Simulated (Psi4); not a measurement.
## Run report: CH3F2Ga, energy and gradient calculation

System: CH3F2Ga.
Method: PBE0/def2-SVP, RKS (Psi4 1.11).

The geometry comes from this level: PBE0-D4/def2-TZVP.

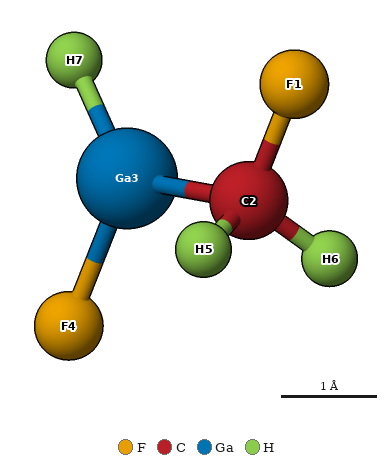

**Figure 1.** The structure as given in the input (ball-and-stick view, seen at a tilt; atoms are numbered from 1 in the order of the input). Sticks mark near contacts.

**Summary**

```csv
quantity,value
outcome,converged
total energy,−2163.540975 hartree
basis functions,89
largest force,0.666 eV/Å
HOMO,−8.16 eV
LUMO,−1.33 eV
dipole moment,0.74 D
hardware,"1 thread of Intel Xeon @ 2.50GHz (Skylake/Cascade Lake), 16 GiB of memory available, shared host"
wall time,11 s
peak memory,0.54 GiB
```

**Input file (calc.inp)**
```
memory 1600 mb

molecule {
  0 1
  F      0.512900     1.851500     0.293100
  C     -0.284200     0.728200     0.470600
  Ga     0.394400    -0.807000    -0.579600
  F     -0.614100    -2.237100    -0.358800
  H     -1.307500     0.976400     0.170700
  H     -0.307900     0.483100     1.537500
  H      1.606500    -0.995100    -1.533500
  units angstrom
  symmetry c1
}

set basis def2-SVP
set scf_type df
set guess modhuckel

gradient("pbe0")
```

Launched with:
```bash
psi4 -i calc.inp -o calc.out -n 1
```

**Log**
```
Psi4 1.11 release

gradient() will perform analytic gradient computation.

   => Loading Basis Set <=

    Name: DEF2-SVP
    Role: ORBITAL
    Keyword: BASIS

         ---------------------------------------------------------
                                   SCF
                              RKS Reference
                        1 Threads,   1525 MiB Core
         ---------------------------------------------------------

  ==> Geometry <==

    Molecular point group: c1
    Full point group: C1

    Geometry (in Angstrom), charge = 0, multiplicity = 1:

       Center              X                  Y                   Z               Mass
    ------------   -----------------  -----------------  -----------------  -----------------
         F            0.333785768036     2.292206149163     0.583181122297    18.998403162730
         C           -0.463314231964     1.168906149163     0.760681122297    12.000000000000
         GA           0.215285768036    -0.366293850837    -0.289518877703    68.925573500000
         F           -0.793214231964    -1.796393850837    -0.068718877703    18.998403162730
         H           -1.486614231964     1.417106149163     0.460781122297     1.007825032230
         H           -0.487014231964     0.923806149163     1.827581122297     1.007825032230
         H            1.427385768036    -0.554393850837    -1.243418877703     1.007825032230

  Running in c1 symmetry.

  Rotational constants: A =      0.51995  B =      0.08109  C =      0.07108 [cm^-1]
  Rotational constants: A =  15587.73016  B =   2431.05592  C =   2130.86227 [MHz]
  Nuclear repulsion =  267.172321623653545

  Charge       = 0
  Multiplicity = 1
  Electrons    = 58
  Nalpha       = 29
  Nbeta        = 29

  ==> Algorithm <==

  SCF Algorithm Type is DF.
  DIIS enabled.
  MOM disabled.
  Fractional occupation disabled.
  Guess Type is MODHUCKEL.
  Energy threshold   = 1.00e-08
  Density threshold  = 1.00e-08
  Integral threshold = 1.00e-12

  ==> Primary Basis <==

  Basis Set: DEF2-SVP
    Blend: DEF2-SVP
    Number of shells: 39
    Number of basis functions: 89
    Number of Cartesian functions: 95
    Spherical Harmonics?: true
    Max angular momentum: 2

  ==> DFT Potential <==

   => LibXC <=

    Version 7.1.2

   => Composite Functional: PBE0 <=

    PBE0 Hyb-GGA Exchange-Correlation Functional

    Deriv               =              1
    GGA                 =           TRUE
    Meta                =          FALSE

    Exchange Hybrid     =           TRUE
    MP2 Hybrid          =          FALSE

   => Exchange Functionals <=

    0.7500   Perdew, Burke & Ernzerhof

   => Exact (HF) Exchange <=

    0.2500               HF

   => Correlation Functionals <=

    1.0000   Perdew, Burke & Ernzerhof

   => LibXC Density Thresholds  <==

    XC_HYB_GGA_XC_PBEH:  1.00E-15

   => Molecular Quadrature <=

    Radial Scheme          =       TREUTLER
    Pruning Scheme         =           NONE
    Nuclear Scheme         =       TREUTLER

    Blocking Scheme        =         OCTREE
    BS radius alpha        =              1
    Pruning alpha          =              1
    Radial Points          =             75
    Spherical Points       =            302
    Total Points           =         152272
    Total Blocks           =           1184
    Max Points             =            256
    Max Functions          =             87
    Weights Tolerance      =       1.00E-15

   => Loading Basis Set <=

    Name: (DEF2-SVP AUX)
    Role: JKFIT
    Keyword: DF_BASIS_SCF

  ==> Integral Setup <==

  DFHelper Memory: AOs need 0.035 GiB; user supplied 0.833 GiB.
  SCF_SUBTYPE=INCORE selected. In-core MEM_DF algorithm will be used.
  Using in-core AOs.

  ==> MemDFJK: Density-Fitted J/K Matrices <==

    J tasked:                   Yes
    K tasked:                   Yes
    wK tasked:                   No
    Memory [MiB]:               852
    Algorithm:                 Core
    Schwarz Cutoff:           1E-12
    Mask sparsity (%):       4.4944
    Fitting Condition:        1E-10

   => Auxiliary Basis Set <=

  Basis Set: (DEF2-SVP AUX)
    Blend: DEF2-UNIVERSAL-JKFIT
    Number of shells: 153
    Number of basis functions: 549
    Number of Cartesian functions: 706
    Spherical Harmonics?: true
    Max angular momentum: 5

  Cached 100.0% of DFT collocation blocks in 0.285 [GiB].

  Minimum eigenvalue in the overlap matrix is 1.3357349257E-02.
  Reciprocal condition number of the overlap matrix is 2.7305246544E-03.
    Using symmetric orthogonalization.

  ==> Pre-Iterations <==

   -------------------------------------------------------
    Irrep   Nso     Nmo     Nalpha   Nbeta   Ndocc  Nsocc
   -------------------------------------------------------
     A         89      89      29      29      29       0
   -------------------------------------------------------
    Total      89      89      29      29      29       0
   -------------------------------------------------------

  ==> Iterations <==

                           Total Energy        Delta E     RMS |[F,P]|

   @DF-RKS iter   1: -2161.77008639035830   -2.16177e+03   2.78455e-02 ADIIS/DIIS
   @DF-RKS iter   2: -2145.17472375026773    1.65954e+01   8.98503e-02 ADIIS/DIIS
   @DF-RKS iter   3: -2162.95783696445096   -1.77831e+01   1.48068e-02 ADIIS/DIIS
   @DF-RKS iter   4: -2163.41650212578634   -4.58665e-01   6.32256e-03 ADIIS/DIIS
   @DF-RKS iter   5: -2163.52765654719497   -1.11154e-01   2.27017e-03 ADIIS/DIIS
   @DF-RKS iter   6: -2163.54071565848062   -1.30591e-02   2.79538e-04 ADIIS/DIIS
   @DF-RKS iter   7: -2163.54094010694735   -2.24448e-04   9.95913e-05 DIIS
   @DF-RKS iter   8: -2163.54097316515663   -3.30582e-05   2.08564e-05 DIIS
   @DF-RKS iter   9: -2163.54097433963489   -1.17448e-06   1.21721e-05 DIIS
   @DF-RKS iter  10: -2163.54097474543141   -4.05797e-07   1.59347e-06 DIIS
   @DF-RKS iter  11: -2163.54097475516846   -9.73705e-09   1.72790e-07 DIIS
   @DF-RKS iter  12: -2163.54097475529488   -1.26420e-10   2.21706e-08 DIIS
   @DF-RKS iter  13: -2163.54097475529852   -3.63798e-12   2.24831e-09 DIIS
  Energy and wave function converged.

  ==> Post-Iterations <==

   Electrons on quadrature grid:
      Ntotal   =   58.0000067378 ; deviation = 6.738e-06

    Orbital Energies [Eh]
    ---------------------

    Doubly Occupied:

       1A   -372.888735     2A    -46.055794     3A    -40.783848
       4A    -40.779419     5A    -40.778961     6A    -24.757840
       7A    -24.715833     8A    -10.308968     9A     -5.583454
      10A     -3.859441    11A     -3.849252    12A     -3.846498
      13A     -1.203374    14A     -1.126755    15A     -0.883972
      16A     -0.881688    17A     -0.878792    18A     -0.875286
      19A     -0.871083    20A     -0.703266    21A     -0.509032
      22A     -0.503425    23A     -0.499879    24A     -0.445725
      25A     -0.396196    26A     -0.390122    27A     -0.369701
      28A     -0.363697    29A     -0.299806

    Virtual:

      30A     -0.048883    31A      0.009443    32A      0.029326
      33A      0.095791    34A      0.123002    35A      0.124891
      36A      0.139098    37A      0.225221    38A      0.281460
      39A      0.305376    40A      0.322931    41A      0.340201
      42A      0.402969    43A      0.430716    44A      0.477335
      45A      0.524317    46A      0.538770    47A      0.635667
      48A      0.657537    49A      0.678076    50A      0.716198
      51A      0.774627    52A      0.852400    53A      1.180491
      54A      1.187033    55A      1.224972    56A      1.307139
      57A      1.314428    58A      1.378079    59A      1.391839
      60A      1.538652    61A      1.573044    62A      1.627633
      63A      1.691441    64A      1.714604    65A      1.765016
      66A      1.820108    67A      1.845875    68A      1.865949
      69A      1.951101    70A      2.033830    71A      2.052483
      72A      2.060032    73A      2.127165    74A      2.158840
      75A      2.292316    76A      2.342282    77A      2.446823
      78A      2.742627    79A      2.880283    80A      3.114468
      81A      3.118674    82A      3.139644    83A      3.144044
      84A      3.162752    85A      3.212590    86A      3.325186
      87A      3.359495    88A      3.512318    89A      3.769935

    Final Occupation by Irrep:
              A
    DOCC [    29 ]
    NA   [    29 ]
    NB   [    29 ]

  @DF-RKS Final Energy: -2163.54097475529852

   => Energetics <=

    Nuclear Repulsion Energy =            267.1723216236535450
    One-Electron Energy =               -3548.3890419568315338
    Two-Electron Energy =                1194.8060716014676927
    DFT Exchange-Correlation Energy =     -77.1303260235880543
    Empirical Dispersion Energy =           0.0000000000000000
    VV10 Nonlocal Energy =                  0.0000000000000000
    Total Energy =                      -2163.5409747552985209

Computation Completed

Properties will be evaluated at   0.000000,   0.000000,   0.000000 [a0]

Properties computed using the SCF density matrix

 Multipole Moments:

 ------------------------------------------------------------------------------------
     Multipole            Electronic (a.u.)      Nuclear  (a.u.)        Total (a.u.)
 ------------------------------------------------------------------------------------

 L = 1.  Multiply by 2.5417464519 to convert [e a0] to [Debye]
 Dipole X            :          1.5436322           -1.4874515            0.0561806
 Dipole Y            :         -3.3242827            3.6040037            0.2797211
 Dipole Z            :         -2.3285983            2.3888124            0.0602141
 Magnitude           :                                                    0.2915920

 ------------------------------------------------------------------------------------

	total time  =          7 seconds =       0.12 minutes

         ------------------------------------------------------------
                                   SCF GRAD
         ------------------------------------------------------------

  ==> Geometry <==

    Molecular point group: c1
    Full point group: C1

    Geometry (in Angstrom), charge = 0, multiplicity = 1:

       Center              X                  Y                   Z               Mass
    ------------   -----------------  -----------------  -----------------  -----------------
         F            0.333785768036     2.292206149163     0.583181122297    18.998403162730
         C           -0.463314231964     1.168906149163     0.760681122297    12.000000000000
         GA           0.215285768036    -0.366293850837    -0.289518877703    68.925573500000
         F           -0.793214231964    -1.796393850837    -0.068718877703    18.998403162730
         H           -1.486614231964     1.417106149163     0.460781122297     1.007825032230
         H           -0.487014231964     0.923806149163     1.827581122297     1.007825032230
         H            1.427385768036    -0.554393850837    -1.243418877703     1.007825032230

  Nuclear repulsion =  267.172321623653545

  ==> Basis Set <==

  Basis Set: DEF2-SVP
    Blend: DEF2-SVP
    Number of shells: 39
    Number of basis functions: 89
    Number of Cartesian functions: 95
    Spherical Harmonics?: true
    Max angular momentum: 2

  ==> DFJKGrad: Density-Fitted SCF Gradients <==

    Gradient:                    1
    J tasked:                  Yes
    K tasked:                  Yes
    wK tasked:                  No
    Integrals threads:           1
    Memory [MiB]:             1144
    Schwarz Cutoff:          1E-12
    Fitting Condition:       1E-10

   => Auxiliary Basis Set <=

  Basis Set: (DEF2-SVP AUX)
    Blend: DEF2-UNIVERSAL-JKFIT
    Number of shells: 153
    Number of basis functions: 549
    Number of Cartesian functions: 706
    Spherical Harmonics?: true
    Max angular momentum: 5

  ==> DFT Potential <==

   => LibXC <=

    Version 7.1.2

   => Composite Functional: PBE0 <=

    PBE0 Hyb-GGA Exchange-Correlation Functional

    Deriv               =              1
    GGA                 =           TRUE
    Meta                =          FALSE

    Exchange Hybrid     =           TRUE
    MP2 Hybrid          =          FALSE

   => Exchange Functionals <=

    0.7500   Perdew, Burke & Ernzerhof

   => Exact (HF) Exchange <=

    0.2500               HF

   => Correlation Functionals <=

    1.0000   Perdew, Burke & Ernzerhof

   => LibXC Density Thresholds  <==

    XC_HYB_GGA_XC_PBEH:  1.00E-15

   => Molecular Quadrature <=

    Radial Scheme          =       TREUTLER
    Pruning Scheme         =           NONE
    Nuclear Scheme         =       TREUTLER

    Blocking Scheme        =         OCTREE
    BS radius alpha        =              1
    Pruning alpha          =              1
    Radial Points          =             75
    Spherical Points       =            302
    Total Points           =         152272
    Total Blocks           =           1184
    Max Points             =            256
    Max Functions          =             87
    Weights Tolerance      =       1.00E-15

  -Total Gradient:
     Atom            X                  Y                   Z
    ------   -----------------  -----------------  -----------------
       1        0.002361109233     0.004944304172     0.000061171811
       2       -0.009925995157    -0.006873502078     0.004697238379
       3        0.002257447145    -0.000434164881    -0.001797700151
       4       -0.000755559917    -0.000345057888     0.000425837329
       5        0.006247514448    -0.000023947131     0.001656285544
       6        0.000774858640     0.002663761334    -0.005767568043
       7       -0.000934334422     0.000013780314     0.000685732652

	total time  =          2 seconds =       0.03 minutes

    Psi4 run time: 0:00:09.10
```

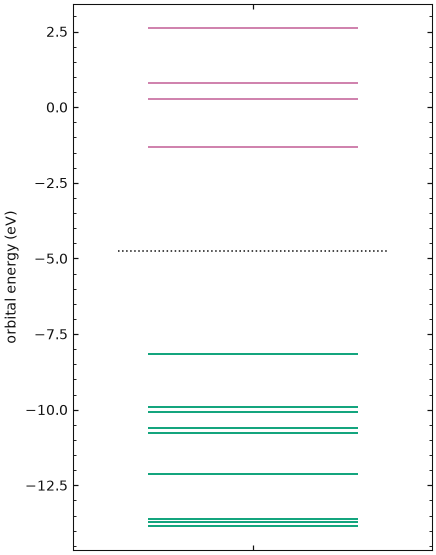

**Figure 2.** Orbital energies near the frontier; the dotted line parts filled from empty levels, and levels within 0.02 eV of each other stand side by side. Highest filled −8.16 eV, lowest empty −1.33 eV, 6.83 eV apart.
